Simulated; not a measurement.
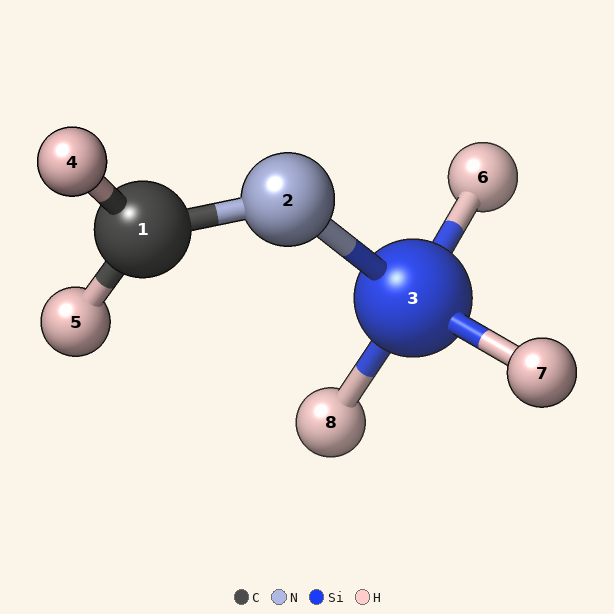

Computed geometry: PBE-D4/def2-SVP optimisation. No frequency run is at hand to confirm it as a minimum.

Which atoms are bonded, and how long are the bonds?

```json
{"bond": "C1–N2", "length (Å)": "1.273"}
{"bond": "C1–H4", "length (Å)": "1.116"}
{"bond": "C1–H5", "length (Å)": "1.123"}
{"bond": "N2–Si3", "length (Å)": "1.770"}
{"bond": "Si3–H6", "length (Å)": "1.502"}
{"bond": "Si3–H7", "length (Å)": "1.502"}
{"bond": "Si3–H8", "length (Å)": "1.515"}
```

The run behind this (8 atoms in its input) took 6 s of wall time on 2 threads of AMD EPYC 9R45. The host was shared, and the program was a development build.
